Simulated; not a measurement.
# RbSr2: a trial structure relaxed, part 2 of 2

Where does RbSr2 go from the start given, fluorite type (Fm-3m, No. 225)?

DFT PBE, scalar-relativistic, plane waves, PAW. Earlier steps stand in the parts before.

## (4) Relaxing cell and atoms

Contents of input.yaml:

```yaml
crystal:
  lattice:
    - [0.0, 4.8213357719, 4.8213357719]
    - [4.8213357719, 0.0, 4.8213357719]
    - [4.8213357719, 4.8213357719, 0.0]
  atoms:
    - { symbol: Rb, position: [0.0, 0.0, 0.0] }
    - { symbol: Sr, position: [0.25, 0.25, 0.25] }
    - { symbol: Sr, position: [0.75, 0.75, 0.75] }
basis:
  ecutwfc: 420
kpoints:
  mp_grid: { grid: [8, 8, 8] }
hamiltonian:
  xc: pbe
scf:
  occupations: { method: gaussian, width: 0.1 }
output:
  forces: true
  stress: true
  eigenvalues: true
  write_density: true
  write_potential: true
  elf: true
  volumetric_format: npy
relax:
  adjacent_minimum: "off"
  f_tol: 0.01
  max_steps: 80
  cell: { stress_tol: 0.05 }
```

Launch:

```
dft run input.yaml --threads 1 --pin off --max-ram 2560MiB --backend cpu --events-out ev --progress --plain --runs-dir out
```

What it wrote, shortened:

```text
Warning: RAYON_NUM_THREADS=1 ignored (pool sized by the plan → 1); use --threads N
[...]
Pseudopotentials: kind: paw
Pseudopotential: Rb, paw, valence charge 9, recommended cutoff 420 eV (normal), Rb.paw
Pseudopotential: Sr, paw, valence charge 10, recommended cutoff 420 eV (normal), Sr.paw
Functional definition: PBE
[...]
Crystal: 3 atoms, lattice volume = 224.147 Å³
Basis set: ecut = 420 eV, 4381 PW (Γ), exchange–correlation on 96×96×96 points (8 copies of the dense FFT grid, shifted against one another)
Bands: 19, of which v1, the nominal top of the filled ones, is band 15 counted from 1 (14 counted from 0)
Symmetry: 48 space group operations
Space group: Fm-3m (ITA 225), of the structure as read, at distance tolerance 6.1e-5 Å
k-points: 29 of 512
[...]
SCF iter   1: F=—  HF=-10354.327028 eV  |F-HF|=—  |Δ(HF+E_count)|=         —  Δρ=9.52e-4  dr2=3.36e-3  ethr=1.77e-3  ⟨swp⟩=8.8  Hψ=3386  notcnv=0
[...]
  P = ⅓ Tr σ = 0.0101 GPa (0.101 kbar)
--- Band table (eV; the first three rows and the last of 29) ---
  k-point 0: bands = ["-34.7773", "-34.7757", "-25.6353", "-16.7271", "-16.7271", "-16.7271", "-16.7098", "-16.7098", "-16.7098", "-9.7704", "-9.7704", "-9.7704", "-0.0341", "3.2804", "3.2804", "3.5631", "3.5631", "3.5631", "4.0602"]
[...]
--- Relaxed structure (3 steps of the walk, 3 accepted, 1 SCFs on fresh bases) ---
  F+E_penalty+E_count = -10354.33995761 eV   max|allowed force component| = 4.120e-18 eV/Å   (the final SCF, on the basis selected at the relaxed cell)
  cell:  # Å, volume = 235.1644 Å³
    - [3.2228228108064606e-33, 4.899072100774301, 4.899072100774301]
    - [4.899072100774301, 1.0445512667435958e-33, 4.899072100774301]
    - [4.899072100774301, 4.899072100774301, -2.2547021245562987e-33]
  atoms:
    - { symbol: Rb, position: [8.765923940585122e-35, -8.183378362255099e-35, -6.463481892899788e-35] }
    - { symbol: Sr, position: [0.24999999999999997, 0.24999999999999997, 0.24999999999999997] }
    - { symbol: Sr, position: [0.7499999999999999, 0.7499999999999999, 0.7499999999999999] }
```

It took 31 s on 1 thread of Arm Neoverse V1, shared host; peak memory 0.48 GiB.

The steps of the relaxation:

| step | E - E(step 1) (eV/cell) | largest force component (eV/Å) | pressure (GPa) | volume (Å³) |
| --- | --- | --- | --- | --- |
| 1 | 0.0000 | 0.0000 | 0.25 | 224.15 |
| 2 | -0.0029 | 0.0000 | 0.20 | 226.24 |
| 3 | -0.0085 | 0.0000 | 0.01 | 235.16 |
| 4 | -0.0085 | 0.0000 | 0.01 | 235.16 |

Step 1 is the start. Step 4 repeats the geometry before it on a plane-wave basis chosen anew for that cell, so its energy need not be comparable with the rows above.

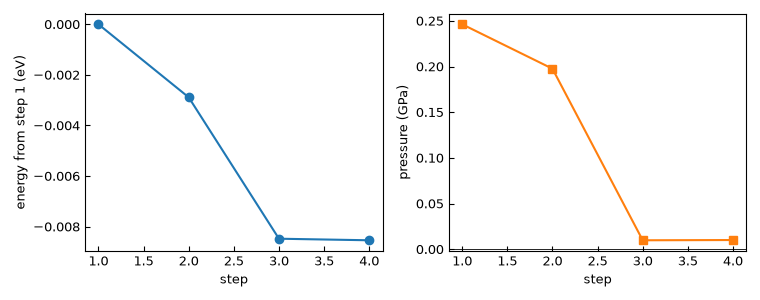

Energy and pressure along the relaxation.

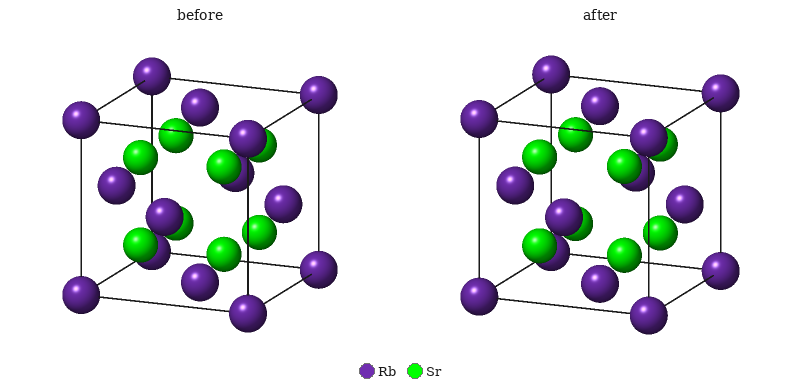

Before and after, at one scale.

Lengths and angles in the start's conventional setting:

|  | before | after | change |
| --- | --- | --- | --- |
| a (Å) | 9.643 | 9.798 | +1.6 % |
| b (Å) | 9.643 | 9.798 | +1.6 % |
| c (Å) | 9.643 | 9.798 | +1.6 % |
| volume (Å³/atom) | 74.72 | 78.39 | +4.9 % |
| shortest distance (Å) | 4.175 | 4.243 | +1.6 % |
| space group (0.01 Å) | Fm-3m | Fm-3m | same |

Forces and stress were held to the start's 48 operations: a distortion of lower symmetry was not tested.

The maps below are laid out on this run's own conventional cell (a, b, c = 9.798, 9.798, 9.798 Å).

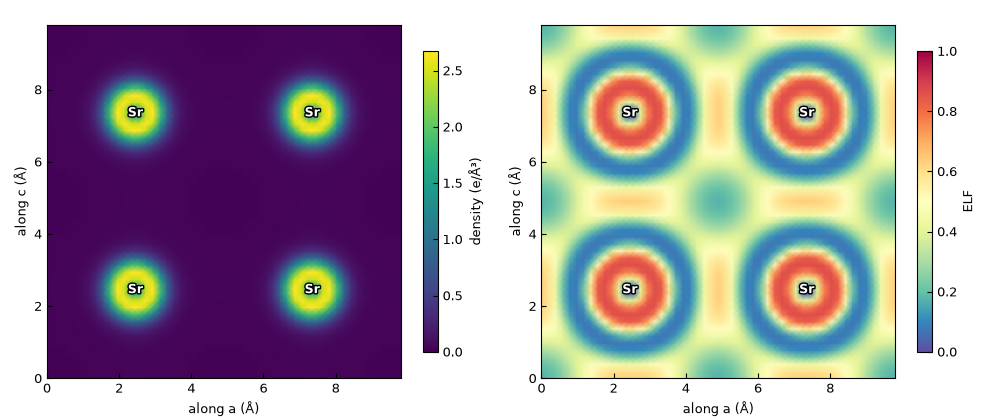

Density (left) and ELF (right) in a lattice plane of the grid's cell (edges 9.80 and 9.80 Å, at 0.250 of the third edge), which holds Sr. Only atoms in the plane are labelled. Both are smooth fields of the valence electrons: close to the nuclei they are not physical.

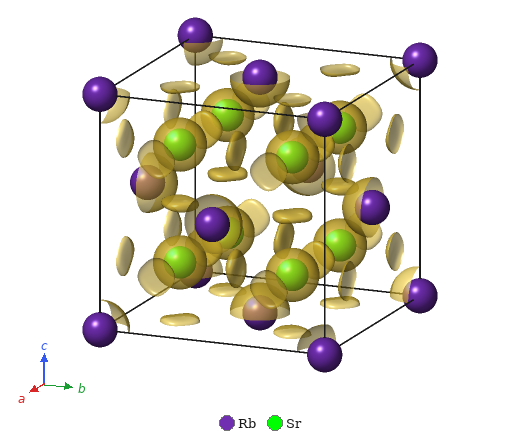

Surface of ELF = 0.58, drawn in one cell.

The highest ELF values outside the cores: 0.64 between the atoms, 2.5 Å from Sr.

## (5) Variant: xc_grid 2, ecutrho_ratio 12, occupations.method tetrahedron_uncorrected, width left out

Contents of input.yaml:

```yaml
crystal:
  lattice:
    - [0.0, 4.8990721008, 4.8990721008]
    - [4.8990721008, 0.0, 4.8990721008]
    - [4.8990721008, 4.8990721008, 0.0]
  atoms:
    - { symbol: Rb, position: [0.0, 0.0, 0.0] }
    - { symbol: Sr, position: [0.25, 0.25, 0.25] }
    - { symbol: Sr, position: [0.75, 0.75, 0.75] }
basis:
  ecutwfc: 420
  xc_grid: 2
  ecutrho_ratio: 12
kpoints:
  mp_grid: { grid: [8, 8, 8] }
hamiltonian:
  xc: pbe
scf:
  occupations: { method: tetrahedron_uncorrected }
output:
  forces: true
  eigenvalues: true
  stress: true
```

Launch:

```
dft run input.yaml --threads 1 --pin off --max-ram 2560MiB --backend cpu --events-out ev --progress --plain --runs-dir out
```

What it wrote, shortened:

```text
Warning: RAYON_NUM_THREADS=1 ignored (pool sized by the plan → 1); use --threads N
[...]
[... 4 set-up lines as earlier in the session ...]
[...]
Crystal: 3 atoms, lattice volume = 235.164 Å³
Basis set: ecut = 420 eV, 4645 PW (Γ), exchange–correlation on 162×162×162 points (8 copies of the dense FFT grid, shifted against one another)
Bands: 19, of which v1, the nominal top of the filled ones, is band 15 counted from 1 (14 counted from 0)
[... 1 set-up line as earlier in the session ...]
Space group: Fm-3m (ITA 225), of the structure as read, at distance tolerance 6.2e-5 Å
k-points: 29 of 512
[...]
SCF iter   1: F=—  HF=-10354.279276 eV  |F-HF|=—  |Δ(HF+E_count)|=         —  Δρ=9.46e-4  dr2=2.74e-3  ethr=1.77e-3  ⟨swp⟩=10.2  Hψ=3667  notcnv=0
[...]
SCF iter   7: F=-10354.284156 eV  HF=-10354.284156 eV  |F-HF|=3.17e-9  |Δ(HF+E_count)|=   5.39e-8  Δρ=2.47e-6  dr2=4.14e-8  ethr=3.45e-10  ⟨swp⟩=5.7  Hψ=2063  notcnv=0
[...]
SCF converged after 7 iterations
Free energy (F): -10354.284156 eV
[...]
E sigma→0 (E₀):  -10354.284156 eV
Entropy (-TS):   -0.000000 eV (-0.000 meV/atom)
Fermi energy:    2.790255 eV
[...]
--- Forces (eV/Å), atoms counted from 1 ---
  atom   1  Rb    -0.00000000    -0.00000000     0.00000000
  atom   2  Sr    -0.00000000     0.00000000     0.00000000
  atom   3  Sr    -0.00000000     0.00000000     0.00000000
[...]
--- Stress (GPa, compression-positive) ---
        0.047115      -0.000000       0.000000
        0.000000       0.047115       0.000000
        0.000000       0.000000       0.047115
  P = ⅓ Tr σ = 0.0471 GPa (0.471 kbar)
--- Band table (eV; the first three rows and the last of 29) ---
  k-point 0: bands = ["-34.7628", "-34.7611", "-25.6250", "-16.7133", "-16.7133", "-16.7133", "-16.6959", "-16.6959", "-16.6959", "-9.7605", "-9.7605", "-9.7605", "-0.0310", "3.2858", "3.2858", "3.5685", "3.5685", "3.5685", "4.0644"]
[...]
```

It took 8.8 s on 1 thread of Arm Neoverse V1, shared host; peak memory 0.85 GiB.

| run | ending | energy change | pressure (GPa) | gap (eV) | force (eV/Å) | cycles | time |
| --- | --- | --- | --- | --- | --- | --- | --- |
| step 4 | converged | 0 | 0.0 | 0.00 | 0.00 | - | 31 s |
| variant | converged | +15.0 meV/atom (σ→0) | 0.0 | 0.00 | 0.00 | 7 | 8.8 s |

Changing the numerical grids and smearing moves the energy by +15.0 meV/atom (σ→0 values).

## (6) Results

What follows sums up all 2 parts. Changes of volume or cell count from the first structure of part 1.

Formation energies count from the elements, computed with the same settings in runs not shown here.

| quantity | value |
| --- | --- |
| cell (conventional) | a = 9.798 Å, b = 9.798 Å, c = 9.798 Å, α = 90.00°, β = 90.00°, γ = 90.00° |
| space group | Fm-3m (No. 225) |
| volume | 78.39 Å³/atom |
| gap on the mesh | none (metal) |
| formation energy from the elements | +0.488 eV/atom |

What this shows: The space group stayed Fm-3m, and from the first guess the volume went from 34.66 to 78.39 Å³/atom. The formation energy of +0.49 eV/atom is positive, so the elements lie lower than this structure; another structure of the compound can lie lower.
